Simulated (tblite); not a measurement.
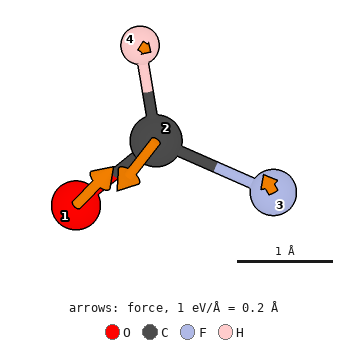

Starting geometry of CHFO with the computed forces as orange arrows. Style: ball-and-stick. Shown at a tilt.

Theory: tblite 0.8.0, GFN2-xTB geometry optimisation, gas phase. 

What follows when this structure is relaxed?

It isn't relaxed: the largest force vector, on C2, is 3.83 eV/Å. The final displacements follow the starting forces only in part (cosine between the two patterns 0.54). Over 9 geometry steps the energy falls by 0.161 eV. The largest move after the best rigid fit is that of H4, 0.069 Å. Largest moves by element: H 0.069 Å, F 0.067 Å, C 0.051 Å, O 0.016 Å. Among the contacts that change: O1–C2 1.218 → 1.171 Å, C2–F3 1.355 → 1.341 Å, C2–H4 1.103 → 1.098 Å. Among the angles between lasting bonds that change: F3–C2–H4 118.0° → 108.7°, O1–C2–F3 116.8° → 122.3°, O1–C2–H4 125.2° → 129.0°. The run took 0.01 s on 1 thread of Intel(R) Xeon(R) 6975P-C, on a shared host.
